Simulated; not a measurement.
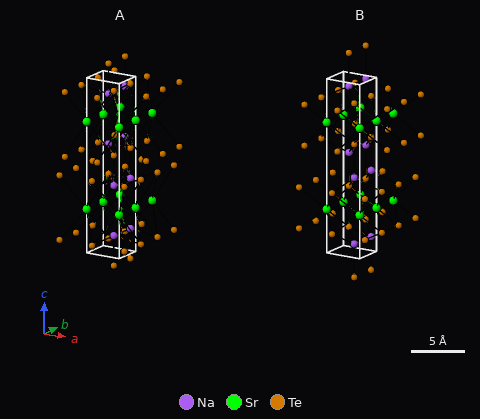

Two geometries of crystalline Na₂SrTe₂ (built on the Sc2SO2-194 type type), drawn at one scale. One is the start of a relaxation, the other its converged end. Style: ball-and-stick. Shown: the cell of the calculation, repeated 1 × 2 × 1 with one cell outlined, slightly off an axis.

Level of theory: DFT, PBEsol, plane waves, PAW. Set-up: plane-wave cutoff 420 eV; k-point mesh 6 × 6 × 2; occupations fermi dirac; smearing width 0.03 eV; no spin polarisation; cell and atoms relaxed; force threshold 0.01 eV/Å; at most 120 steps.

Which one is relaxed?

Structure B is the relaxed one. The energy falls by 855 meV per atom in 10 accepted moves (11 points after the start). Largest force component: 2.4 eV/Å at the start, 0.0026 eV/Å at the end. The pressure goes from 3.11 to −0.01 GPa. At 1 point the geometry stayed and the basis and grid were re-selected for the new cell (energy shift of 0.1 meV per atom at most each time). The largest moves relative to the cell, 1.12 Å, are those of Te atoms. By element the largest moves are Te 1.12 Å, Na 0.79 Å. Sr stays in place. The volume changes by +2.9 %, with a = b 4.726 → 4.807 Å (+1.7 %), c 16.791 → 16.700 Å (−0.5 %). Some distances before and after: Te–Te 3.502 → 5.213 Å, Sr–Te 4.130 → 3.402 Å, Na–Te 2.892 → 3.202 Å, Na–Te 2.816 → 3.028 Å. Bond angles that change, for instance: Na–Te–Na 104.3° → 66.4°, Te–Na–Te 75.7° → 113.6°, Te–Na–Te 114.1° → 105.1°. The space group stays P6_3/mmc (No. 194). Cost: 57 s on 4 threads of Arm Neoverse V1 (shared host), peak memory 0.99 GiB.
